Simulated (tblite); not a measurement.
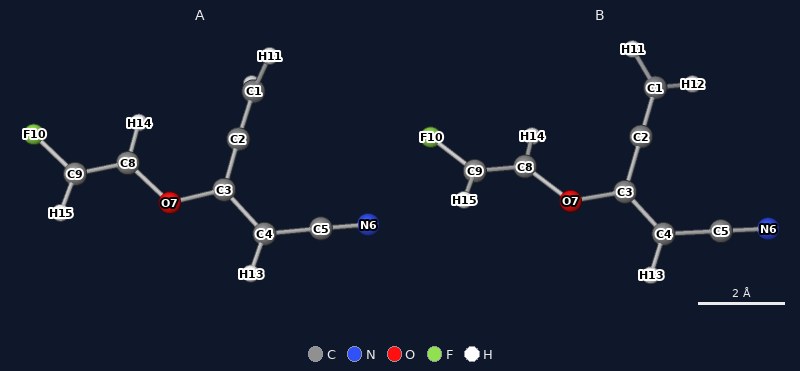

Two geometries of C₇H₅FNO (multiplicity 2), drawn at one scale. One is the start of a relaxation, the other its converged end. Style: ball-and-stick. Shown at a tilt.

Computed with GFN2-xTB geometry optimisation, gas phase (tblite 0.8.0). 

Q: Which of the two is the end point?

A: Structure A is the relaxed one. The atom that moves furthest after the best rigid fit is H12 (1.08 Å). By element the largest moves are H 1.08 Å, N 0.21 Å, C 0.15 Å, F 0.13 Å, O 0.11 Å. Some distances before and after: C2–C3 1.445 → 1.345 Å, C3–C4 1.336 → 1.406 Å, C4–C5 1.419 → 1.379 Å, O7–C8 1.376 → 1.356 Å. Among the angles between lasting bonds that change: C4–C3–O7 118.7° → 114.7°, C5–C4–H13 115.3° → 118.8°, C3–O7–C8 122.0° → 119.0°. After 92 geometry steps the energy has fallen by 0.859 eV. Cost: 0.61 s on 1 thread of Arm Neoverse V1, with other jobs on the host.
